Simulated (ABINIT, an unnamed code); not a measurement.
The system is KTaO3, space group Pm-3m.

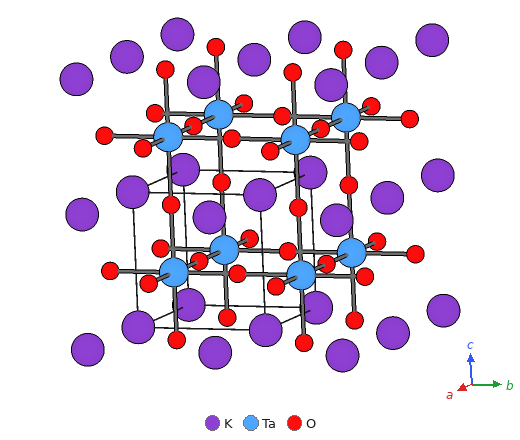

The structure (potassium purple, tantalum blue, oxygen red). 2×2×2 cells are drawn. Some periodic images of atoms are drawn too.

```
K Ta O
1.0
     3.93877    0.00000    0.00000
     0.00000    3.93877    0.00000
     0.00000    0.00000    3.93877
K Ta O
1 1 3
Cartesian
  0.0000 0.0000 0.0000
  1.9694 1.9694 1.9694
  1.9694 1.9694 0.0000
  1.9694 0.0000 1.9694
  0.0000 1.9694 1.9694
```

Level of theory: DFT LDA, scalar-relativistic, plane waves, PseudoDojo norm-conserving pseudopotentials, in ABINIT 10.8.3. Settings: cutoff 36 Ha, 6×6×6 k-mesh, nonlocal form Legendre, fixed occupations, q point (0, 0, 0), field response on, Raman on, tolvrs 1.00e-10.

Question: What does the calculation give for the Born charge (rows field, columns displacement), before the sum rule?

Neutrality makes the Born charges add up to zero, which they do to 0.02 e. The most electronegative element, O, alone carries negative charge. Symmetry leaves 3 kinds of site among the 5 atoms, and equivalent atoms share their principal values. Mean Born charge (rows field, columns displacement), before the sum rule: K1 1.15, Ta2 8.63, O3 -3.25 e.

Born charge (rows field, columns displacement), before the sum rule (e), principal values of the symmetric part by kind of site:

```
atom  atoms with these values    low  middle   high   mean
  K1                        1   1.15    1.15   1.15   1.15
 Ta2                        1   8.63    8.63   8.63   8.63
  O3                        3  -6.40   -1.68  -1.68  -3.25
```

In full for K1:

```
1.15 0.00 0.00
0.00 1.15 0.00
0.00 0.00 1.15
```

Wall times in the study that this comes from, which may hold more runs than are used here (ABINIT, LDA, KTaO3, 5 atoms, k-mesh 6×6×6, cutoff 36 Ha), all on 16 MPI ranks of Arm Neoverse V2, shared host:

| run | wall time |
| --- | --- |
| single point | 9.4 s |
| zone-centre linear response | 5.6 min |

Each time is that of one step. Some steps read the files of earlier runs, which need not all be listed here.

[Host names and launcher messages were left out of these logs when they were recorded.]

[Logs are printed without paths, hosts, clocks, repeated set-up lines and the standing remarks that a program may print on its own settings, such as how far it seeks lower states.]

[Hosts, paths, dates, database ids (printed as entryN), source tags and the programs' standing remarks are cut or masked in the printed files.]
